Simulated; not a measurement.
## Electron–phonon scattering in MgTl in the Bh ordering

The plan: relax MgTl in the Bh ordering, check its phonons, and, if the lattice is stable, compute its Eliashberg function and ρ(T).

Program: an electronic-structure code. Level of theory: DFT PBE, scalar-relativistic, plane waves, PAW, in the first sound run; inputs show where later runs differ. Results are calculated unless marked as measured.

The structure was built from a prototype and need not be the compound's stable phase.

## (1) Set-up

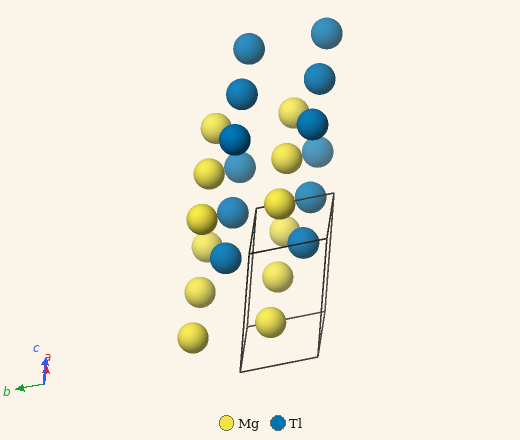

The cell as given, from a free direction (magnesium yellow, thallium blue). 3×2×2 cells are drawn.

## (2) Relaxation

Lattice constant and positions set the bands and the force constants, so the cell is relaxed first.

Contents of input.yaml:

```yaml
crystal:
  lattice:
    - [3.32399, 0.0, 0.0]
    - [-1.662, 2.87866, 0.0]
    - [0.0, 0.0, 5.42808]
  atoms:
    - { symbol: Mg, position: [0.33333333, 0.66666667, 0.25] }
    - { symbol: Tl, position: [0.66666667, 0.33333333, 0.75] }
kpoints:
  mp_grid: { grid: [12, 12, 6] }
hamiltonian:
  xc: pbe
scf:
  occupations: { method: gaussian, width: 0.1 }
output:
  forces: true
  stress: true
  eigenvalues: true
relax:
  adjacent_minimum: "off"
  f_tol: 0.005
  max_steps: 80
  cell: { stress_tol: 0.05 }
```

Launch:

```console
dft run input.yaml --threads 4 --pin off --max-ram 8192MiB --backend cpu --events-out ev --progress --plain --runs-dir out
```

Numbers of over 12 decimals in the logs are rounded to 6 here.

The program printed:

```text
Engine: dft, x86_64-unknown-linux-gnu
Pseudopotentials: kind: paw
Pseudopotential: Mg, paw, valence charge 10, recommended cutoff 420 eV (normal), Mg.paw
Pseudopotential: Tl, paw, valence charge 13, recommended cutoff 420 eV (normal), Tl.paw
Functional definition: PBE
  parameter kappa = 0.804
  parameter beta = 0.066725
  exchange = pbe_x(kappa = kappa, mu = beta*pi^2/3)
  correlation = pbe_c(beta = beta)
Crystal: 2 atoms, lattice volume = 51.939 Å³
Basis set: ecut = 420 eV, 1039 PW (Γ), exchange–correlation on 48×48×80 points (8 copies of the dense FFT grid, shifted against one another)
Bands: 16, of which v1, the nominal top of the filled ones, is band 12 counted from 1 (11 counted from 0)
Symmetry: 12 space group operations
Space group: P-6m2 (ITA 187), of the structure as read, at distance tolerance 3.7e-5 Å
k-points: 76 of 864 (time reversal used)
Non-local potential: Mg, projectors of the file, l = 0: 3, l = 1: 2, l = 2: 1
Non-local potential: Tl, projectors of the file, l = 0: 2, l = 1: 2, l = 2: 2, l = 3: 1
PAW form: soft (Blöchl's): semilocal exchange-correlation on the pseudo side does not see the compensation charge
PAW one-centre angular grid: Mg, 110 points (default); XC on 64 Gauss nodes
PAW one-centre angular grid: Tl, 590 points (default); XC on 64 Gauss nodes
Initial density: superposition of atomic densities (neutral atoms: chi_scale 0, normalization atom), corrected by the library's trained network
Initial wavefunctions: pseudopotential atomic-orbital guess
Functional: x = pbe(κ = 0.804, μ = 0.219515), c = pbe(β = 0.066725)
SCF iter   1: F=—  HF=-13367.942981 eV  |F-HF|=—  |Δ(HF+E_count)|=         —  Δρ=1.15e-3  dr2=1.34e-3  ethr=1.77e-3  ⟨swp⟩=5.3  Hψ=6048  notcnv=0
preconditioner: auto → none  [insulator: Δε(μ)=0.155 eV  Ē_g=13.346 eV  σ=0.100 eV  W_gap=0.72  n_scr=10 (ndim 8)  ℏωp=20.0 eV  f_vac=0.000  D(μ)=0.31/eV (n_scr^D=0)  ε∞_Penn≈3.2]
SCF iter   2: F=—  HF=-13367.941698 eV  |F-HF|=—  |Δ(HF+E_count)|=   1.28e-3  Δρ=5.68e-4  dr2=2.75e-4  ethr=5.84e-6  ⟨swp⟩=2.1  Hψ=2483  notcnv=0
SCF iter   3: F=—  HF=-13367.941676 eV  |F-HF|=—  |Δ(HF+E_count)|=   2.16e-5  Δρ=2.62e-4  dr2=4.30e-5  ethr=1.20e-6  ⟨swp⟩=1.8  Hψ=1284  notcnv=0
SCF iter   4: F=—  HF=-13367.941683 eV  |F-HF|=—  |Δ(HF+E_count)|=   7.15e-6  Δρ=1.10e-4  dr2=7.01e-6  ethr=1.87e-7  ⟨swp⟩=1.1  Hψ=1204  notcnv=0
SCF iter   5: F=—  HF=-13367.941685 eV  |F-HF|=—  |Δ(HF+E_count)|=   1.24e-6  Δρ=3.17e-5  dr2=4.47e-7  ethr=3.05e-8  ⟨swp⟩=1.5  Hψ=1247  notcnv=0
SCF iter   6: F=-13367.941685 eV  HF=-13367.941685 eV  |F-HF|=2.59e-9  |Δ(HF+E_count)|=   8.74e-8  Δρ=4.19e-6  dr2=8.20e-9  ethr=4.35e-10  ⟨swp⟩=6.8  Hψ=5651  notcnv=0
SCF 1 converged in 6 iterations: F = -13367.941685 eV  dr2 = 8.20e-9
  greatest PAW one-centre occupation: 1.000 electrons in one spin orbital (limit 2), on the Mg atom at site 0 (counted from 0), in its partial waves of l = 0
relax step   1: F+E_penalty+E_count = -13367.94168464 eV  Δ(F+E_penalty+E_count) = +0.000e0 eV  max|allowed force component| = 6.939e-18 eV/Å  Δτ_max = 0.0000 Å  P = +0.546 GPa  Ω = 51.939 Å³  (6 SCF iters, dr2 threshold 1.00e-7 eV, accepted)
Crystal: 2 atoms, lattice volume = 52.592 Å³
Basis set: ecut = 420 eV, 1085 PW (Γ), exchange–correlation on 48×48×80 points (8 copies of the dense FFT grid, shifted against one another)
Initial density: handed on by an earlier stage of this run
Initial wavefunctions: those handed on with the density
iter 1 solved again at ethr=2.57e-6 eV; its pass at ethr=3.10e-3 eV (dr2=5.91e-4 eV) is discarded
SCF iter   1: F=—  HF=-13367.957608 eV  |F-HF|=—  |Δ(HF+E_count)|=         —  Δρ=7.31e-4  dr2=5.93e-4  ethr=2.57e-6  ⟨swp⟩=2.2  Hψ=8595  notcnv=0
preconditioner: auto → Kerker (q_TF=auto, 2.377 Å⁻¹)  [metal: Δε(μ)=0.012 eV  Ē_g=13.266 eV  σ=0.100 eV  W_gap=0.07  n_scr=10 (ndim 8)  ℏωp=19.8 eV  f_vac=0.000  D(μ)=0.86/eV (n_scr^D=2)]
SCF iter   2: F=—  HF=-13367.957539 eV  |F-HF|=—  |Δ(HF+E_count)|=   6.94e-5  Δρ=5.03e-4  dr2=2.93e-4  ethr=2.57e-6  ⟨swp⟩=1.0  Hψ=1216  notcnv=0
SCF iter   3: F=—  HF=-13367.957482 eV  |F-HF|=—  |Δ(HF+E_count)|=   5.70e-5  Δρ=8.50e-5  dr2=8.43e-6  ethr=1.27e-6  ⟨swp⟩=1.7  Hψ=1293  notcnv=0
SCF iter   4: F=—  HF=-13367.957476 eV  |F-HF|=—  |Δ(HF+E_count)|=   5.83e-6  Δρ=2.92e-5  dr2=3.62e-7  ethr=3.67e-8  ⟨swp⟩=2.5  Hψ=1867  notcnv=0
SCF iter   5: F=-13367.957476 eV  HF=-13367.957476 eV  |F-HF|=8.33e-9  |Δ(HF+E_count)|=   3.44e-9  Δρ=6.78e-6  dr2=3.53e-8  ethr=8.70e-10  ⟨swp⟩=5.2  Hψ=5657  notcnv=0
SCF 2 converged in 5 iterations: F = -13367.957476 eV  dr2 = 3.53e-8
relax step   2: F+E_penalty+E_count = -13367.95747570 eV  Δ(F+E_penalty+E_count) = -1.579e-2 eV  max|allowed force component| = 1.619e-17 eV/Å  Δτ_max = 0.0000 Å  P = -0.089 GPa  Ω = 52.592 Å³  energy of the carried Pulay correction = -1.094e-4 eV  (5 SCF iters, dr2 threshold 2.00e-7 eV, accepted)
Crystal: 2 atoms, lattice volume = 51.658 Å³
Basis set: ecut = 420 eV, 1025 PW (Γ), exchange–correlation on 48×48×80 points (8 copies of the dense FFT grid, shifted against one another)
iter 1 solved again at ethr=6.92e-6 eV; its pass at ethr=3.10e-3 eV (dr2=1.59e-3 eV) is discarded
SCF iter   1: F=—  HF=-13367.992398 eV  |F-HF|=—  |Δ(HF+E_count)|=         —  Δρ=1.63e-3  dr2=1.61e-3  ethr=6.92e-6  ⟨swp⟩=2.0  Hψ=8737  notcnv=0
preconditioner: auto → none  [metal: Δε(μ)=0.070 eV  Ē_g=13.310 eV  σ=0.100 eV  W_gap=0.36  n_scr=8 (ndim 8)  ℏωp=20.0 eV  f_vac=0.000  D(μ)=0.86/eV (n_scr^D=2)]
SCF iter   2: F=—  HF=-13367.992144 eV  |F-HF|=—  |Δ(HF+E_count)|=   2.54e-4  Δρ=7.17e-4  dr2=2.17e-4  ethr=6.92e-6  ⟨swp⟩=2.6  Hψ=1762  notcnv=0
SCF iter   3: F=—  HF=-13367.992164 eV  |F-HF|=—  |Δ(HF+E_count)|=   2.01e-5  Δρ=1.82e-4  dr2=1.34e-5  ethr=9.45e-7  ⟨swp⟩=1.0  Hψ=1218  notcnv=0
SCF iter   4: F=—  HF=-13367.992161 eV  |F-HF|=—  |Δ(HF+E_count)|=   3.31e-6  Δρ=2.09e-5  dr2=3.23e-7  ethr=5.82e-8  ⟨swp⟩=1.9  Hψ=1334  notcnv=0
SCF iter   5: F=-13367.992161 eV  HF=-13367.992161 eV  |F-HF|=4.95e-8  |Δ(HF+E_count)|=   3.32e-9  Δρ=9.73e-6  dr2=7.77e-8  ethr=8.70e-10  ⟨swp⟩=5.7  Hψ=5651  notcnv=0
SCF 3 converged in 5 iterations: F = -13367.992161 eV  dr2 = 7.77e-8
relax step   3: F+E_penalty+E_count = -13367.99216066 eV  Δ(F+E_penalty+E_count) = -3.468e-2 eV  max|allowed force component| = 1.099e-17 eV/Å  Δτ_max = 0.0000 Å  P = +0.188 GPa  Ω = 51.658 Å³  energy of the carried Pulay correction = +5.831e-5 eV  (5 SCF iters, dr2 threshold 2.00e-7 eV, accepted)
[...]
relax step   4: F+E_penalty+E_count = -13367.98516501 eV  Δ(F+E_penalty+E_count) = +6.996e-3 eV  max|allowed force component| = 1.619e-17 eV/Å  Δτ_max = 0.0000 Å  P = +0.622 GPa  Ω = 51.104 Å³  energy of the carried Pulay correction = +1.630e-4 eV  (5 SCF iters, dr2 threshold 2.00e-7 eV, rejected (line search))
[...]
relax step   5: F+E_penalty+E_count = -13367.99571772 eV  Δ(F+E_penalty+E_count) = -3.557e-3 eV  max|allowed force component| = 1.388e-17 eV/Å  Δτ_max = 0.0000 Å  P = +0.073 GPa  Ω = 51.835 Å³  energy of the carried Pulay correction = +3.093e-5 eV  (7 SCF iters, accepted)
[...]
relax step   6: F+E_penalty+E_count = -13367.99641717 eV  Δ(F+E_penalty+E_count) = -6.994e-4 eV  max|allowed force component| = 6.939e-18 eV/Å  Δτ_max = 0.0000 Å  P = -0.004 GPa  Ω = 51.936 Å³  energy of the carried Pulay correction = +1.233e-5 eV  (4 SCF iters, dr2 threshold 2.00e-7 eV, accepted)
Basis set: ecut = 420 eV, 1031 PW (Γ), exchange–correlation on 48×48×72 points (8 copies of the dense FFT grid, shifted against one another)
Initial wavefunctions: pseudopotential atomic-orbital guess (no wavefunctions were taken with the density)
iter 1 solved again at ethr=1.23e-7 eV; its pass at ethr=3.10e-3 eV (dr2=2.83e-5 eV) is discarded
SCF iter   1: F=—  HF=-13367.996477 eV  |F-HF|=—  |Δ(HF+E_count)|=         —  Δρ=1.04e-4  dr2=6.88e-7  ethr=1.23e-7  ⟨swp⟩=3.0  Hψ=9387  notcnv=0
preconditioner: auto → none  [metal: Δε(μ)=0.098 eV  Ē_g=13.306 eV  σ=0.100 eV  W_gap=0.45  n_scr=8 (ndim 8)  ℏωp=20.0 eV  f_vac=0.000  D(μ)=0.75/eV (n_scr^D=2)]
SCF iter   2: F=—  HF=-13367.996470 eV  |F-HF|=—  |Δ(HF+E_count)|=   7.04e-6  Δρ=5.15e-5  dr2=1.47e-7  ethr=2.99e-9  ⟨swp⟩=2.1  Hψ=1710  notcnv=0
SCF iter   3: F=—  HF=-13367.996472 eV  |F-HF|=—  |Δ(HF+E_count)|=   2.35e-6  Δρ=9.92e-6  dr2=2.97e-8  ethr=6.37e-10  ⟨swp⟩=2.0  Hψ=1788  notcnv=0
SCF iter   4: F=—  HF=-13367.996472 eV  |F-HF|=—  |Δ(HF+E_count)|=   6.36e-8  Δρ=1.70e-6  dr2=4.15e-10  ethr=1.29e-10  ⟨swp⟩=2.0  Hψ=1771  notcnv=0
SCF iter   5: F=—  HF=-13367.996472 eV  |F-HF|=—  |Δ(HF+E_count)|=   1.82e-9  Δρ=4.16e-7  dr2=2.65e-11  ethr=1.81e-12  ⟨swp⟩=2.1  Hψ=1675  notcnv=0
SCF iter   6: F=-13367.996472 eV  HF=-13367.996472 eV  |F-HF|=7.28e-12  |Δ(HF+E_count)|=  7.64e-11  Δρ=4.67e-8  dr2=5.66e-13  ethr=1.00e-12  ⟨swp⟩=5.1  Hψ=4757  notcnv=0
SCF 7 converged in 6 iterations: F = -13367.996472 eV  dr2 = 5.66e-13
relax step   7: F+E_penalty+E_count = -13367.99647200 eV  Δ(F+E_penalty+E_count) = -5.483e-5 eV  max|allowed force component| = 2.313e-18 eV/Å  Δτ_max = 0.0000 Å  P = -0.011 GPa  Ω = 51.936 Å³  stress off target by 1.36e-2 GPa  SCF on the basis re-selected at this cell (its energy is not comparable with the rows above)  (6 SCF iters)
basis re-selected at this cell: Δ(F+E_penalty+E_count) = -5.483e-5 eV, ΔP = -0.007 GPa vs the last step (what re-selecting the basis moved, of the pressure what is left beyond the Pulay correction that the steps carried, after the strain that the cell walked since its last selection, with what the two solves' SCF thresholds leave and, on support functions, any second-order correction that the steps lacked; it is no measure of the basis error at this ecutwfc). The dense FFT grid was sized anew with the basis: this SCF ran on 24×24×36 points, the steps before it on 24×24×40, so part of this shift can come from that change (see relax.cell in the input reference). [rest of the remark cut]
SCF converged after 6 iterations
Free energy (F): -13367.996472 eV
Harris-Foulkes:  -13367.996472 eV  (|F-HF|=7.28e-12)
Internal energy: -13367.992699 eV  (E = F + TS)
E sigma→0 (E₀):  -13367.994586 eV
Entropy (-TS):   -0.003773 eV (-1.886 meV/atom)
Fermi energy:    8.245194 eV
--- Per-component energies (eV) ---
  E_band       = -355.141161
  E_kinetic    = 408.760560
  E_local      = -2513.840370  (includes V_loc(G=0)·N_el)
  E_nonlocal   = 412.515556
  E_hartree    = 909.428563
  E_xc         = -259.108288
  E_vxc        = -178.887937  (∫ρ·V_xc dr)
  E_paw        = -10457.439038  (= ΣΔE_a)
  E_vpaw       = -302.546137  (= ΣTr[D̂ρ^β])
  E_aug_tail   = 0.000033  (compensation charges beyond the density's cutoff)
  E_ewald      = -1868.309716
  E_smearing   = -0.003773  (= −TS)
  E_closure    = -0.000000  (closes the sum)
  Σ components = -13367.996472   (vs F -13367.996472, Δ=0.00e0)
--- Forces (eV/Å), atoms counted from 1 ---
  atom   1  Mg     0.00000000    -0.00000000     0.00000000
  atom   2  Tl     0.00000000    -0.00000000    -0.00000000
  max |Σ_I F_I| component: 2.31e-17 eV/Å
--- Stress (GPa, compression-positive) ---
       -0.010073      -0.000000      -0.000000
       -0.000000      -0.010073      -0.000000
       -0.000000      -0.000000      -0.013631
  P = ⅓ Tr σ = -0.0113 GPa (-0.113 kbar)
--- Band table (eV; the first three rows and the last of 76) ---
  k-point 0: bands = [... 8 lower, -3.0229, -0.9154, 6.4505, 7.0022, 15.8679, 15.8679, 17.9017, 18.2687]
  k-point 1: bands = [... 8 lower, -3.0239, -0.7870, 4.7977, 9.0210, 16.0553, 16.0553, 17.9002, 18.2858]
  k-point 2: bands = [... 8 lower, -3.0260, -0.4680, 3.3938, 11.5693, 16.5608, 16.5608, 17.1044, 18.3179]
  k-point 75: bands = [... 8 lower, -3.0426, 3.9020, 7.5107, 7.5533, 8.1037, 9.2056, 9.5411, 18.6893]
--- Relaxed structure (6 steps of the walk, 5 accepted, 1 SCFs on fresh bases) ---
  F+E_penalty+E_count = -13367.99647200 eV   max|allowed force component| = 2.313e-18 eV/Å   (the final SCF, on the basis selected at the relaxed cell)
  cell:  # Å, volume = 51.9363 Å³
    - [3.468329, 3.0121040437347256e-6, 0.0]
    - [-1.734167, 3.003660, 0.0]
    - [0.0, 0.0, 4.985398]
  atoms:
    - { symbol: Mg, position: [0.333333, 0.666667, 0.25] }
    - { symbol: Tl, position: [0.666667, 0.333333, 0.75] }
```

Run time: 7.3 s. Hardware: 4 threads of Intel Xeon Platinum 8375C at 2.90GHz (Ice Lake), shared host; peak memory 0.48 GiB.

The steps of the relaxation:

| step | energy less that of the first step (eV) | largest force component (eV/Å) | pressure (GPa) | volume (Å³) |
| --- | --- | --- | --- | --- |
| 1 | 0.0000 | 0.0000 | 0.55 | 51.94 |
| 2 | -0.0158 | 0.0000 | -0.09 | 52.59 |
| 3 | -0.0505 | 0.0000 | 0.19 | 51.66 |
| 4 | -0.0435 | 0.0000 | 0.62 | 51.10 |
| 5 | -0.0540 | 0.0000 | 0.07 | 51.84 |
| 6 | -0.0547 | 0.0000 | 0.00 | 51.94 |
| 7* | -0.0548 | 0.0000 | -0.01 | 51.94 |

Relaxation steps marked * repeat the geometry before them on a plane-wave basis chosen anew for their cell, so energy and pressure can jump there. Relaxation step 4 was tried and not accepted.

The run keeps the 12 symmetry operations that it works with, so distortions that break them were not tested.

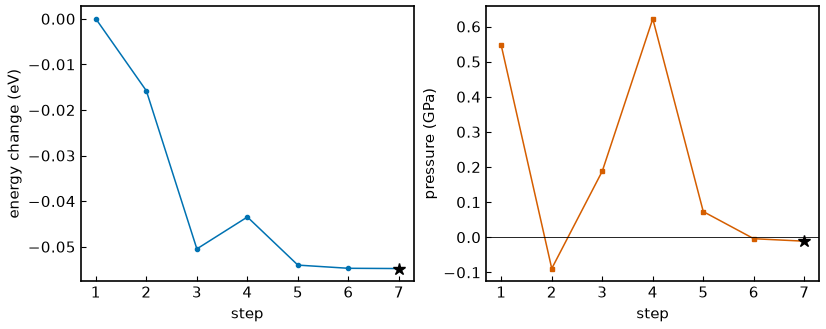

Energy and pressure along the relaxation. Stars mark steps on a basis chosen anew.

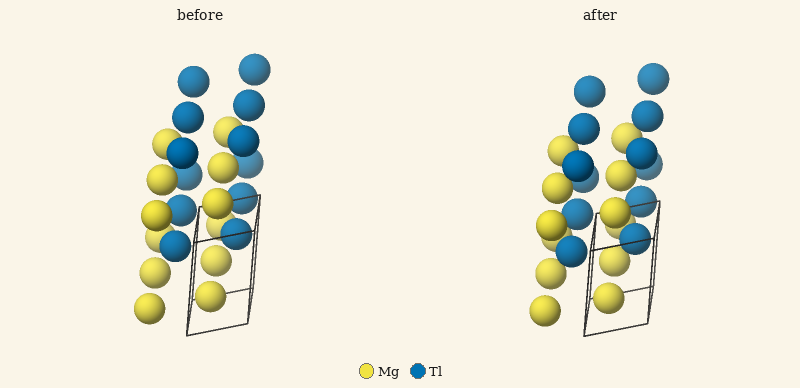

Before and after, at one scale.

| conventional cell, symmetrised | before | after | change |
| --- | --- | --- | --- |
| a (Å) | 3.324 | 3.468 | +4.3 % |
| b (Å) | 3.324 | 3.468 | +4.3 % |
| c (Å) | 5.428 | 4.985 | -8.2 % |
| volume (Å³/atom) | 25.97 | 25.97 | -0.0 % |

Final coordinates:

```cif
data_structure
_symmetry_space_group_name_H-M 'P 1'
_symmetry_Int_Tables_number 1
_cell_length_a 3.4683
_cell_length_b 3.4683
_cell_length_c 4.9854
_cell_angle_alpha 90.000
_cell_angle_beta 90.000
_cell_angle_gamma 120.000
_cell_volume 51.94
loop_
_atom_site_label
_atom_site_type_symbol
_atom_site_fract_x
_atom_site_fract_y
_atom_site_fract_z
_atom_site_occupancy
Mg1 Mg 0.33333 0.66667 0.25000 1
Tl2 Tl 0.66667 0.33333 0.75000 1
```

This step gave:

| Property | Result |
| --- | --- |
| pressure | -0.01126 GPa |
| volume per atom | 25.97 Å³ |
| metallic on mesh | yes |
| gap on the k-mesh | 0 eV |

The largest force is now zero by symmetry and the largest stress component 0.014 GPa.

## (3) Tight relaxation

No force is left; the cell is relaxed once more with another smearing and tight thresholds.

input.yaml, the sections that differ from step 2:

```yaml
crystal:
  lattice:
    - [3.4683292392, 3.0121e-06, 0.0]
    - [-1.7341672282, 3.0036597238, 0.0]
    - [0.0, 0.0, 4.9853975643]
  atoms:
    - { symbol: Mg, position: [0.3333333333, 0.6666666667, 0.25] }
    - { symbol: Tl, position: [0.6666666667, 0.3333333333, 0.75] }
scf:
  occupations: { method: methfessel_paxton, width: 0.2 }
relax:
  adjacent_minimum: "off"
  f_tol: 0.001
  max_steps: 60
  cell: { stress_tol: 0.01 }
# kpoints, hamiltonian, output: as in step 2
```

The program printed:

```text
[the first part of the log is left out]
  E_hartree    = 909.298826
  E_xc         = -259.114228
  E_vxc        = -178.894804  (∫ρ·V_xc dr)
  E_paw        = -10457.431121  (= ΣΔE_a)
  E_vpaw       = -302.533665  (= ΣTr[D̂ρ^β])
  E_aug_tail   = 0.000033  (compensation charges beyond the density's cutoff)
  E_ewald      = -1868.502725
  E_smearing   = 0.000296  (= −TS)
  E_closure    = 0.000000  (closes the sum)
  Σ components = -13367.994059   (vs F -13367.994059, Δ=0.00e0)
[...]
--- Stress (GPa, compression-positive) ---
       -0.001080      -0.000000       0.000000
        0.000000      -0.001080       0.000000
        0.000000       0.000000      -0.001947
  P = ⅓ Tr σ = -0.0014 GPa (-0.014 kbar)
--- Band table (eV; the first three rows and the last of 76) ---
[...]
--- Relaxed structure (3 steps of the walk, 3 accepted, 1 SCFs on fresh bases) ---
[...]
cell:  # Å, volume = 51.9262 Å³
    - [3.465702, 3.009844658355765e-6, 0.0]
    - [-1.732854, 3.001385, 0.0]
    - [0.0, 0.0, 4.991987]
  atoms:
    - { symbol: Mg, position: [0.333333, 0.666667, 0.25] }
    - { symbol: Tl, position: [0.666667, 0.333333, 0.75] }
```

Wall time 4.3 s (4 threads); peak memory 0.48 GiB.

Step by step:

| step | energy less that of the first step (eV) | largest force component (eV/Å) | pressure (GPa) | volume (Å³) |
| --- | --- | --- | --- | --- |
| 1 | 0.0000 | 0.0000 | -0.01 | 51.94 |
| 2 | 0.0000 | 0.0000 | 0.00 | 51.93 |
| 3 | 0.0000 | 0.0000 | 0.00 | 51.93 |
| 4 | 0.0000 | 0.0000 | 0.00 | 51.93 |

The log counts 1 steps on a newly chosen plane-wave basis, not all of them marked here; energy and pressure can jump at such steps.

| conventional cell, symmetrised | before | after | change |
| --- | --- | --- | --- |
| a (Å) | 3.468 | 3.466 | -0.1 % |
| b (Å) | 3.468 | 3.466 | -0.1 % |
| c (Å) | 4.985 | 4.992 | +0.1 % |
| volume (Å³/atom) | 25.97 | 25.96 | -0.0 % |

Final coordinates:

```xyz
2
Lattice="3.4657 0.0000 0.0000 -1.7329 3.0014 0.0000 0.0000 0.0000 4.9920" Properties=species:S:1:pos:R:3 pbc="T T T"
Mg    0.0000    2.0009    1.2480
Tl    1.7329    1.0005    3.7440
```

Numbers from this step:

```
pressure        : -0.001369 GPa
volume per atom : 25.96 Å³
```

The largest force is now zero by symmetry and the largest stress component 0.0019 GPa, small enough for phonons.

(Part 1 of 4 ends here.)

[Logs are printed without paths, hosts, clocks, repeated set-up lines and the standing remarks that a program may print on its own settings, such as how far it seeks lower states.]

[Hosts, paths, dates, database ids (printed as entryN), source tags and the programs' standing remarks are cut or masked in the printed files.]
